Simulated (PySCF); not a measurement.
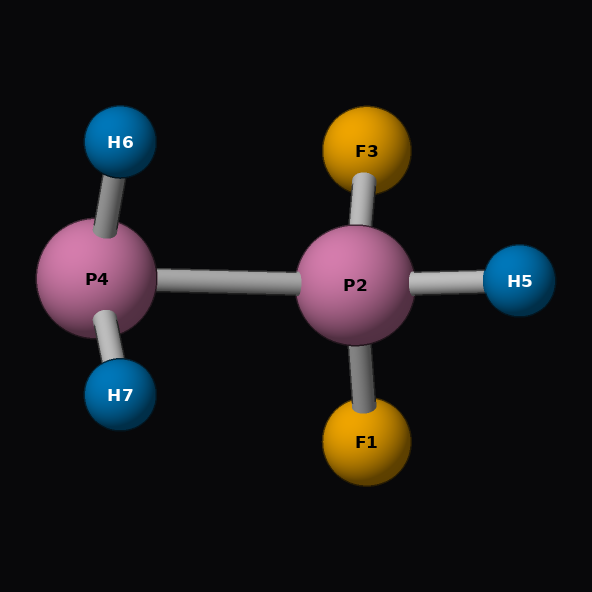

The questions are on Mulliken charges. The species has charge +1 and is a spin singlet. The geometry was computed by an optimisation with GFN2-xTB. No frequency run is at hand to confirm it as a minimum. Method: PBE0/pcSseg-1, gas phase (PySCF 2.14.0).

Give the Mulliken charges atom by atom.

| atom | value (e) |
| --- | --- |
| F1 | −0.28 |
| P2 | 0.97 |
| F3 | −0.28 |
| P4 | 0.13 |
| H5 | 0.17 |
| H6 | 0.15 |
| H7 | 0.15 |

Mulliken values depend strongly on the basis set and can even reverse the polarity of a bond. The geometry is semi-empirical. Around P such bond lengths and angles can be off by a tenth of an ångström or more and by several degrees, and values that hang on the shape move with them.

The PBE0/pcSseg-1 NMR shielding run behind this (7 atoms in its input) took 5 s on one thread of Arm Neoverse V1, with a peak memory of 0.41 GiB. The host was shared with other jobs.
